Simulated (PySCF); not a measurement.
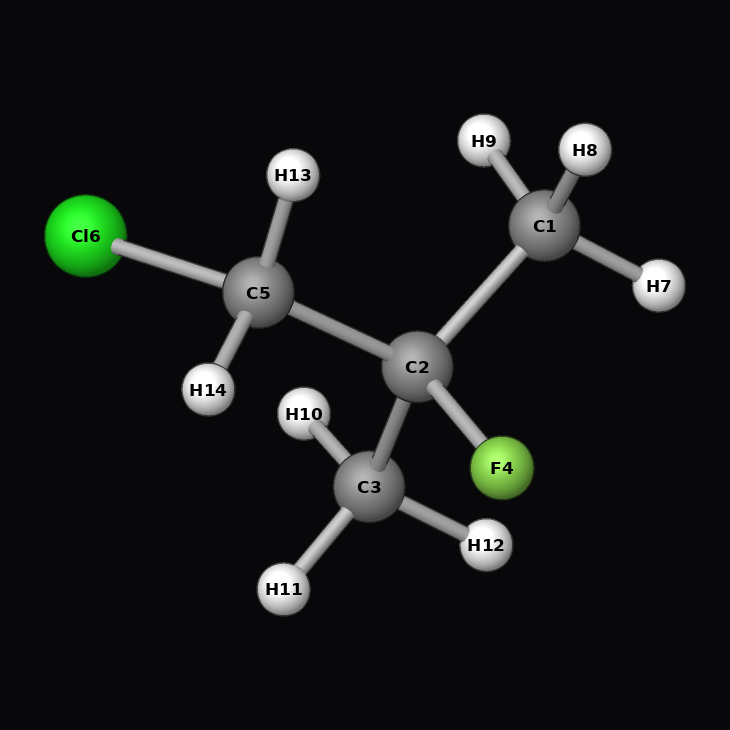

The questions are on isotropic NMR shieldings of the H atoms. Geometry: an image of a reaction path computed with GFN2-xTB, not a minimum. Level of theory: GIAO PBE0/pcSseg-1 NMR shielding, non-relativistic, gas phase (PySCF 2.14.0).

Q: Which H atom is the most shielded (lowest chemical shift)?

A: H8 (30.35 ppm).

Q: Which H atom is the least shielded (highest chemical shift)?

A: H14 (27.93 ppm).

Q: How wide is the range of H shifts?

A: 2.42 ppm.

Give the isotropic NMR shieldings of the H atoms atom by atom.

```json
{"atom": "H7", "σ (ppm)": "30.20"}
{"atom": "H8", "σ (ppm)": "30.35"}
{"atom": "H9", "σ (ppm)": "30.28"}
{"atom": "H10", "σ (ppm)": "29.99"}
{"atom": "H11", "σ (ppm)": "30.21"}
{"atom": "H12", "σ (ppm)": "30.34"}
{"atom": "H13", "σ (ppm)": "28.16"}
{"atom": "H14", "σ (ppm)": "27.93"}
```

The PBE0/pcSseg-1 NMR shielding run behind this (14 atoms in its input) needed 12 s on one thread (processor not recorded).
